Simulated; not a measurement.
# Gaps and decay in AlN/GaN stacks, part 3 of 5

Aim: gap, minibands and decay constants of AlN/GaN superlattices of several periods. The crystals are AlN zinc blende(111) and GaN zinc blende(111), on a common net of side 3.164 Å (+1.7 % and -1.7 % against typed lattice constants near PBE's). Layer spacings come from each crystal relaxed along the normal on that net, and the joins take bond lengths estimated from both crystals. The stacks are then relaxed. The first steps treat the bulk crystals alone.

PBE DFT, plane waves, PAW files (the session's first sound run).

So far, gap on path (eV): step 3 (the bulk crystal and its band edges, strain 0.0169, crystal AlN zinc blende(111)) 3.18; step 5 (the bulk crystal and its band edges, strain -0.0166, crystal GaN zinc …) 1.64.

### 7. Band edges of the superlattice, atomic layers of each crystal 2×4, k-mesh 12×12×4

The band edges of this cell are searched, off the mesh as well. The next step's energy window follows from its gap.

The input, input.yaml:

```yaml
crystal:
  lattice:
    - [3.164, 0.0, 0.0]
    - [-1.582, 2.7401043776, 0.0]
    - [0.0, 0.0, 7.8168405243]
  atoms:
    - { symbol: "N", position: [0.0, 0.0, 0.003978981] }
    - { symbol: Al, position: [0.3333333333, 0.6666666667, 0.0809103655] }
    - { symbol: "N", position: [0.3333333333, 0.6666666667, 0.3238051255] }
    - { symbol: Ga, position: [0.6666666667, 0.3333333333, 0.4120227571] }
    - { symbol: "N", position: [0.6666666667, 0.3333333333, 0.663369772] }
    - { symbol: Ga, position: [0.0, 0.0, 0.7506399164] }
kpoints:
  mp_grid: { grid: [12, 12, 4] }
  band_path: { path: [VBM, CBM], npoints: 24 }
scf:
  occupations: { method: fixed }
  max_iter: 120
hamiltonian:
  xc: pbe
output:
  eigenvalues: true
  write_potential: true
  write_density: true
  volumetric_format: npy
  elf: true
```

Started as:

```console
> dft run input.yaml --threads 4 --pin off --max-ram 10240MiB --backend cpu --events-out ev --progress --plain --runs-dir out
```

Numbers of over 12 decimals in the logs are rounded to 6 here.

What it wrote:

```text
[...]
Crystal: 6 atoms, lattice volume = 67.770 Å³
Basis set: ecut = 420 eV, 1299 PW (Γ)
Bands: 28, of which v1, the nominal top of the filled ones, is band 22 counted from 1 (21 counted from 0)
Symmetry: 6 space group operations
[...]
k-points: 69 of 576 (time reversal used)
[...]
SCF iter   1: F=—  HF=-9259.986549 eV  |F-HF|=—  |Δ(HF+E_count)|=         —  Δρ=1.36e-3  dr2=4.37e-3  ethr=1.77e-3  ⟨swp⟩=4.8  Hψ=7069  notcnv=0  defer=271
[...]
SCF iter   7: F=-9259.986082 eV  HF=-9259.986082 eV  |F-HF|=2.20e-8  |Δ(HF+E_count)|=   1.24e-7  Δρ=7.20e-6  dr2=3.32e-8  ethr=2.27e-10  ⟨swp⟩=8.4  Hψ=6960  notcnv=0
SCF 1 converged in 7 iterations: F = -9259.986082 eV  dr2 = 3.32e-8
[...]
SCF converged after 7 iterations
Free energy (F): -9259.986082 eV
[...]
Internal energy: -9259.986082 eV  (E = F + TS)
E sigma→0 (E₀):  -9259.986082 eV
Fermi energy:    8.729140 eV
[...]
--- Band table (eV; the first three rows and the last of 69) ---
  k-point 0: bands = [... 18 lower, 8.2034, 8.5325, 8.7291, 8.7291, 10.9014, 13.4949, 14.2276, 17.3431, ... 2 higher]
  k-point 1: bands = [... 18 lower, 8.2528, 8.2528, 8.6927, 8.6927, 11.4839, 13.2136, 14.2328, 17.3757, ... 2 higher]
  k-point 2: bands = [... 18 lower, 8.3096, 8.3096, 8.6475, 8.6475, 12.2724, 12.6318, 14.2349, 17.4011, ... 2 higher]
  k-point 68: bands = [... 18 lower, 5.4058, 6.3818, 6.4798, 6.5059, 14.8282, 14.8958, 15.2611, 16.1929, ... 2 higher]
```

Wall time 6.9 s (4 threads of Intel Xeon Platinum 8488C (Sapphire Rapids), shared host); peak memory 0.4 GiB; 25 s of CPU time.

Numbers from this step:

```
gap on the k-mesh : 2.172 eV
gap on path       : 2.172 eV, by band count; negative where bands overlap
```

Levels at VBM (eV): -5.57, -4.91, -1.06, -1.06, -0.53, -0.53, -0.20, 0.00, 0.00, 2.17, 4.77, 5.50.

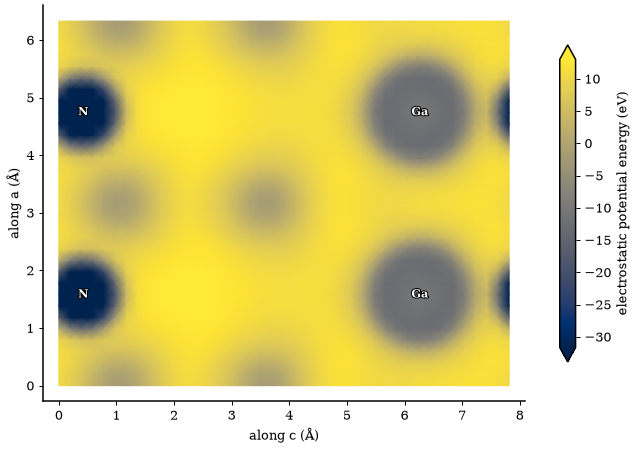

Electrostatic potential energy in the ca plane at fractional y = 0.000, with atoms of N and Ga within 0.2 Å of it. With pseudopotentials it is smooth inside the atoms' cores, unlike the true potential. The map starts off the cell's origin, so that atoms lie inside it.

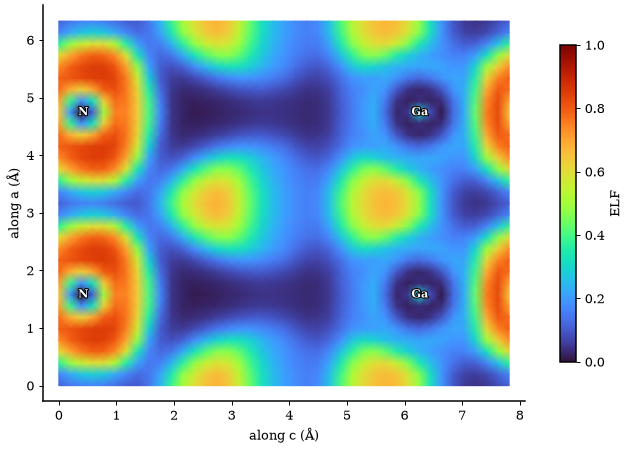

ELF in the ca plane at fractional y = 0.000, with atoms of N and Ga within 0.2 Å of it. It is the smooth field of the valence electrons, not physical close to the nuclei. The map starts off the cell's origin, so that atoms lie inside it.

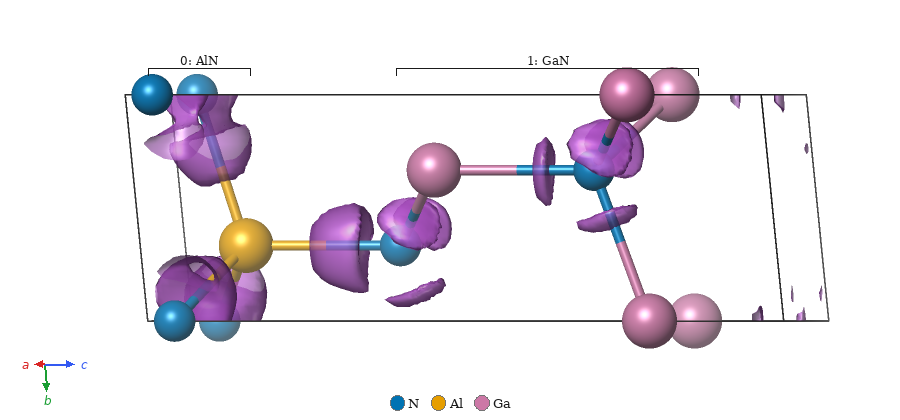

Surface of ELF = 0.82. Bonds to atoms that aren't drawn are left out.

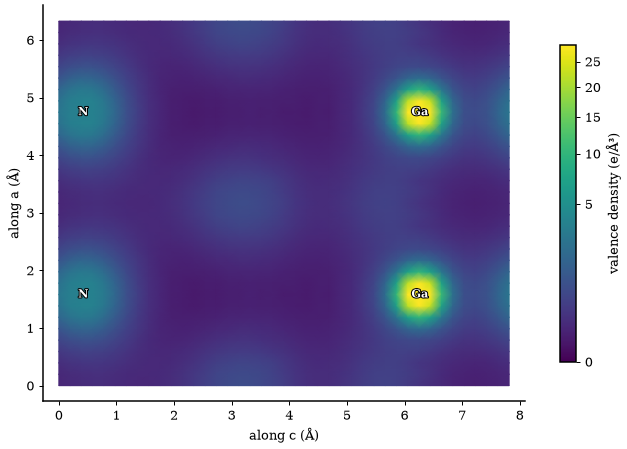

Valence density in the ca plane at fractional y = 0.000, with atoms of N and Ga within 0.2 Å of it. It is the smooth field of the valence electrons, not physical close to the nuclei. The map starts off the cell's origin, so that atoms lie inside it. The colour scale is stretched toward low values.

The searched edges give 2.17 eV, as on the mesh.

### 8. Minibands and complex bands along the stacking, atomic layers of each crystal 2×4, k-mesh 12×12×4

This step: PBE DFT, plane waves, PAW files; complex bands by layer matching along the plane's normal.

The whole cell is now the period, so open channels are minibands and Im kz is the decay through the stack.

Changes to input.yaml since step 7:

```diff
@@ -14,3 +14,2 @@
   mp_grid: { grid: [12, 12, 4] }
-  band_path: { path: [VBM, CBM], npoints: 24 }
 scf:
@@ -22,5 +21,6 @@
   eigenvalues: true
-  write_potential: true
-  write_density: true
-  volumetric_format: npy
-  elf: true
+  transmission:
+    leads: [[0, 0]]
+    kpoints: [[0.0, 0.0], [0.5, 0.0]]
+    e_range: [-1.5, 3.67]
+    de: 0.07
```

What it wrote:

```text
[...]
Crystal: 6 atoms, lattice volume = 67.770 Å³
Basis set: ecut = 420 eV, 1299 PW (Γ)
Bands: 28, of which v1, the nominal top of the filled ones, is band 22 counted from 1 (21 counted from 0)
Symmetry: 6 space group operations
[...]
k-points: 69 of 576 (time reversal used)
[...]
SCF iter   1: F=—  HF=-9259.986549 eV  |F-HF|=—  |Δ(HF+E_count)|=         —  Δρ=1.36e-3  dr2=4.37e-3  ethr=1.77e-3  ⟨swp⟩=4.8  Hψ=7069  notcnv=0  defer=271
[...]
SCF iter   7: F=-9259.986082 eV  HF=-9259.986082 eV  |F-HF|=2.20e-8  |Δ(HF+E_count)|=   1.24e-7  Δρ=7.20e-6  dr2=3.32e-8  ethr=2.27e-10  ⟨swp⟩=8.4  Hψ=6960  notcnv=0
SCF 1 converged in 7 iterations: F = -9259.986082 eV  dr2 = 3.32e-8
[...]
transmission: 10 of 20 steps passed
transmission: 20 of 20 steps passed
SCF converged after 7 iterations
Free energy (F): -9259.986082 eV
[...]
Internal energy: -9259.986082 eV  (E = F + TS)
E sigma→0 (E₀):  -9259.986082 eV
Fermi energy:    8.729140 eV
[...]
--- Band table (eV; the first three rows and the last of 69) ---
  k-point 0: bands = [... 18 lower, 8.2034, 8.5325, 8.7291, 8.7291, 10.9014, 13.4949, 14.2276, 17.3431, ... 2 higher]
  k-point 1: bands = [... 18 lower, 8.2528, 8.2528, 8.6927, 8.6927, 11.4839, 13.2136, 14.2328, 17.3757, ... 2 higher]
  k-point 2: bands = [... 18 lower, 8.3096, 8.3096, 8.6475, 8.6475, 12.2724, 12.6318, 14.2349, 17.4011, ... 2 higher]
  k-point 68: bands = [... 18 lower, 5.4058, 6.3818, 6.4798, 6.5059, 14.8282, 14.8958, 15.2611, 16.1929, ... 2 higher]
--- Transmission ---
  basis      : 73 plane waves across, 10 finite elements along
  points     : 2, as listed
  energies   : 74 from -1.500000 to 3.610000 eV about the Fermi level, 0.070000 eV apart; the leads are filled to 1.086152 eV, and channels, transmission and decay are at 1.090000 eV
  crystal 0  : N3Ga2Al1, at the sites [0, 0], period 7.8168 Å: whole cells are its period
    offset         : up to 0.0000 Å between an atom of the period and one for which it stands
    channels       : 0.000000e0 a spin
    conductance    : none, the energies end too early or step too widely for 300 K: set another output.transmission.e_range or a lower de, or, where they end at an eighth of basis.ecutwfc, a higher one
    slowest decay  : 0.1676 /Å at (0.0000, 0.0000)
```

It took 5.1 s on 4 threads; peak memory 0.42 GiB; 19 s of CPU time.

This step gave:

```yaml
decay_constant_at_the_filling_level_zone_centre: 0.1676 Å⁻¹
decay_constant_at_the_filling_level_slowest_listed_point: 0.1676 Å⁻¹
```

Lower lead, k parallel (0, 0); values up to 1.5 1/Å, a degenerate pair printed once or twice; energies at which all values exceed this have no row. The Im kz of the slowest decaying states by energy, zero at the highest filled level on the SCF mesh:

```
energy (eV)  decay 1 (Å⁻¹)  decay 2 (Å⁻¹)  decay 3 (Å⁻¹)  decay 4 (Å⁻¹)
     -1.500          0.669              -              -              -
     -1.010          0.243              -              -              -
     -0.520              -              -              -              -
     -0.030         0.0838              -              -              -
      0.530          0.153          0.545           1.49              -
      1.020          0.168          0.670           1.47           1.48
      1.510          0.153          0.743           1.45           1.45
      2.000         0.0905          0.789           1.41           1.45
      2.490          0.819           1.38           1.46              -
      2.980          0.838           1.31           1.34              -
      3.470          0.847           1.21           1.31              -
```

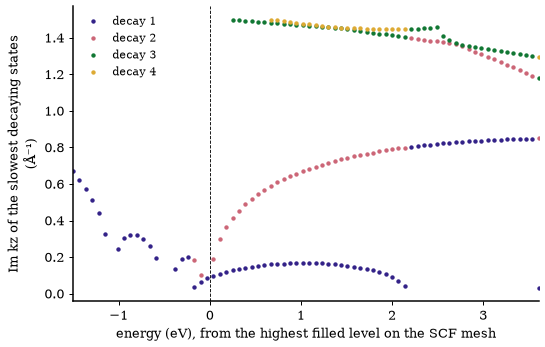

Im kz of the slowest decaying states, plotted against energy.

Lower lead, k parallel (0, 0). Re kz of states that move upwards against energy, zero at the highest filled level on the SCF mesh:

```
energy (eV)  channel 1 (Å⁻¹)  channel 2 (Å⁻¹)  channel 3 (Å⁻¹)
     -1.500           -0.298                -                -
     -1.010           -0.218                -                -
     -0.520           -0.127           0.0673           0.0673
     -0.030           -0.176           -0.176                -
      0.530                -                -                -
      1.020                -                -                -
      1.510                -                -                -
      2.000                -                -                -
      2.490            0.139                -                -
      2.980            0.250                -                -
      3.470            0.363                -                -
```

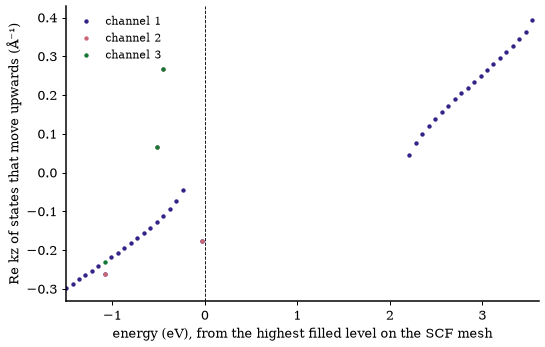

Re kz of states that move upwards, plotted against energy.

Lower lead, k parallel (0.5, 0); values up to 1.5 1/Å, a degenerate pair printed once or twice; energies at which all values exceed this have no row. Table of Im kz of the slowest decaying states by energy, zero at the highest filled level on the SCF mesh:

```
energy (eV)  decay 1 (Å⁻¹)  decay 2 (Å⁻¹)  decay 3 (Å⁻¹)  decay 4 (Å⁻¹)
     -1.500          0.304           1.40              -              -
     -1.010          0.340           1.34              -              -
     -0.520          0.205          0.333          0.361           1.28
     -0.030          0.275          0.370          0.466           1.22
      0.530          0.322          0.368          0.556           1.15
      1.020          0.346          0.357          0.608           1.09
      1.510          0.335          0.359          0.644           1.03
      2.000          0.300          0.362          0.670          0.963
      2.490          0.244          0.356          0.688          0.899
      2.980          0.142          0.341          0.698          0.835
      3.470          0.315          0.703          0.770              -
```

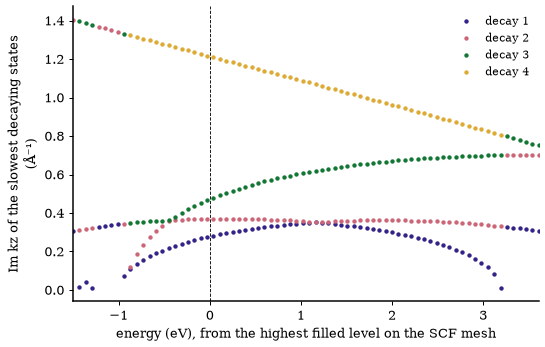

Im kz of the slowest decaying states, plotted against energy.

At the listed wavevectors the last open channel is at -0.03 eV and the next at +2.21 eV on the grid. At +1.09 eV, the grid energy nearest the filling level (the middle of the gap on the SCF mesh), the slowest state at the listed wavevectors decays with κ = 0.168 Å⁻¹, its amplitude falling by e over 6.0 Å.

(Continued in part 4 of 5.)

[Logs are printed without paths, hosts, clocks, repeated set-up lines and the standing remarks that a program may print on its own settings, such as how far it seeks lower states.]

[Hosts, paths, dates, database ids (printed as entryN), source tags and the programs' standing remarks are cut or masked in the printed files.]
